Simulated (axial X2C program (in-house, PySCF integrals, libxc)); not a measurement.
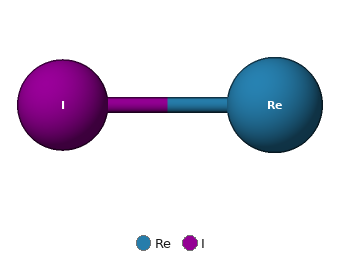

*The molecule at the reference distance of 2.694 Å.*

# ReI: relativistic diatomic calculation

System: ReI, single determinant with Ω = 2 (not the lowest found). The distance is the PBE0 minimum at charge 0.
Method: expectation values, HF and Kohn-Sham, two-component X2C with atomic mean-field Coulomb and Gaunt terms, Re dyall-cv3z, I dyall-cv3z (cores contracted) (axial X2C program (in-house, PySCF integrals, libxc)).

**The program's output**
```
two-component X2C + atomic mean field  PBE0
basis functions 309  fitting functions 1521  grid points 5803
iter        total energy     max residual
   1     -23801.991094048     7.81e+01
   2     -23803.596934936     5.59e+01
   3     -23804.759948760     4.76e+00
   4     -23805.167519856     8.18e+00
   5     -23805.242059461     2.29e+00
   6     -23805.252111173     1.98e+00
   7     -23805.259996739     5.36e-01
   8     -23805.262067299     5.90e-01
   9     -23805.263278205     1.66e-01
  10     -23805.263605648     1.31e-01
  11     -23805.263769565     5.75e-02
  12     -23805.263833020     6.28e-02
  13     -23805.263862855     2.52e-02
  14     -23805.263880394     2.80e-02
  15     -23805.263888203     3.07e-02
  16     -23805.263892602     1.87e-02
  17     -23805.263897475     1.72e-02
  18     -23805.263902548     1.74e-02
  19     -23805.263905481     1.82e-02
  20     -23805.263907601     1.32e-02
  21     -23805.263908464     8.69e-03
  22     -23805.263908735     3.06e-03
  23     -23805.263908817     3.39e-03
  24     -23805.263908846     1.81e-03
  25     -23805.263908855     6.49e-04
  26     -23805.263908856     2.44e-04
  27     -23805.263908857     1.77e-04
  28     -23805.263908857     1.42e-04
  29     -23805.263908857     6.66e-05
  30     -23805.263908857     2.41e-05
  31     -23805.263908857     1.96e-05
  32     -23805.263908857     1.55e-05
  33     -23805.263908857     9.72e-06
converged
one-electron -34188.26007930  Coulomb 10140.51972915  exact exchange -127.86614447  xc functional -391.44062714  nuclear repulsion 780.80156400  atomic mean-field constant -19.01835109
```

**Expectation values by level of theory**

| quantity | PBE0 | HF | r2SCAN | LDA | BP86 |
| --- | --- | --- | --- | --- | --- |
| effective field for an electron dipole moment (GV/cm) | 34.7 | 108 | 7.35 | 20.8 | 14.1 |
| field gradient at the first nucleus (a.u.) | −0.808 | −4.57 | −0.407 | 0.710 | 0.415 |
| field gradient at the second nucleus (a.u.) | 7.38 | 6.10 | 7.59 | 7.36 | 7.39 |
| A∥/gI, first nucleus (MHz) | −1150 | −2050 | 202 | −731 | −411 |
| A∥/gI, second nucleus (MHz) | −63.8 | −138 | −38.2 | −76.4 | −57.3 |

Each column comes from one determinant with 2 or more unpaired spinors, which can mix states, in a basis with contracted cores. The levels disagree widely: the effective field runs from 7.35 to 108 GV/cm, A∥/gI at the first nucleus runs from −2050 to 202 MHz, A∥/gI at the second nucleus runs from −138 to −38.2 MHz and the field gradient at the first nucleus runs from −4.57 to 0.710 a.u. They may not all have settled in the same state, and these values aren't reliable properties of the molecule.

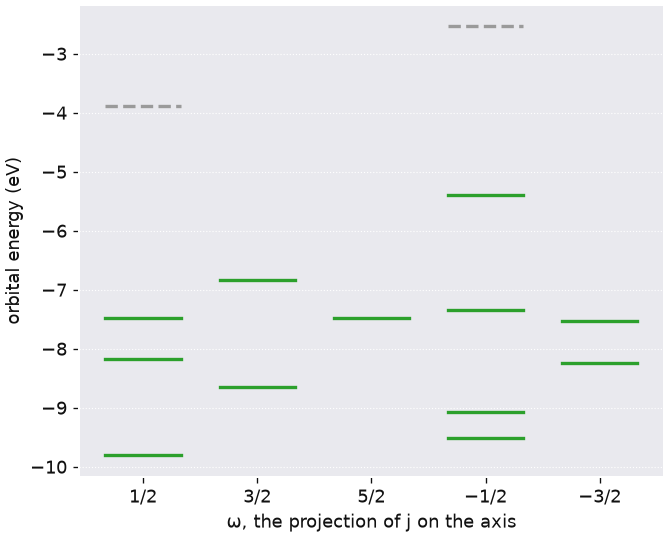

*Orbital energies (PBE0) near the frontier at 2.69 Å, filled (solid) and empty (dashed).*

The highest filled spinor (−1/2; 61 % Re s, 31 % Re d) lies at −5.39 eV, the lowest empty one (1/2; 29 % Re p, 29 % Re s) at −3.89 eV.

**Input file**
```
{"zs": [75, 53], "q": 0, "bas": ["dyall-cv3z", "dyall-cv3z"], "r0": 2.64, "levels": ["PBE0", "HF", "r2SCAN", "LDA", "BP86"], "nst": 2}
```

The line is the task of a batch: nuclear charges, charge, bases, the levels to run, a first guess of the distance and further settings. This report covers the levels named above. The log is that of the reference distance.

Launched within a batch (the task file carries these settings):
```bash
python <driver script> task.json out
```

**Summary**

- outcome: converged; the levels of theory disagree widely
- hardware: 1 thread of Intel Xeon (Granite Rapids), 64 GiB of memory available, shared host
- wall time: 13 s
- peak memory: 0.79 GiB
